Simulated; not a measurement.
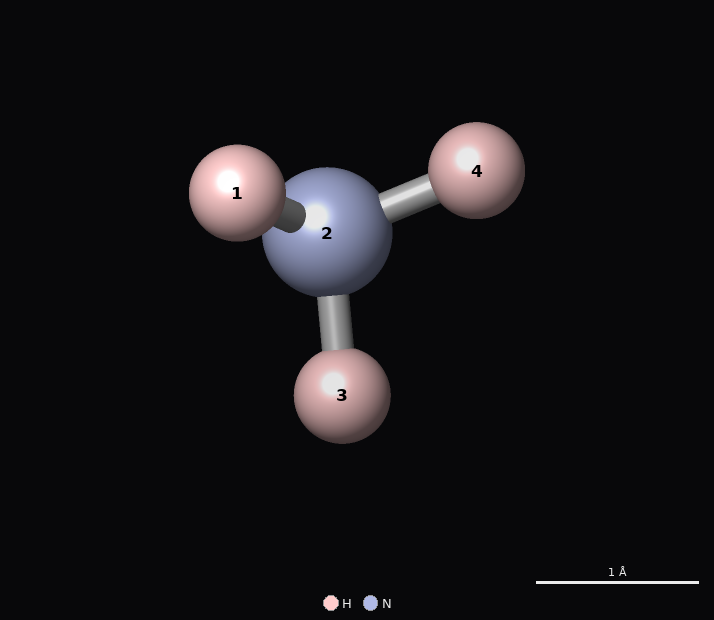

The view is orthographic, and the bar gives the scale. Computed geometry: PBE0-D4/def2-TZVP optimisation.

Give an XYZ file in the frame of the picture: x to the right, y up, z towards the viewer, origin at the mean of the atomic positions.

```xyz
4
NH3
H   -0.67   0.34   0.57
N   -0.12   0.10  -0.24
H   -0.02  -0.91  -0.24
H    0.81   0.48  -0.09
```

Cost: the PBE0-D4/def2-TZVP relaxation behind this (4 atoms in its input) took 2.3 s (wall time) on 2 threads of Intel Xeon Platinum 8259CL. The host was shared, so the time is rough. The program was a development build.
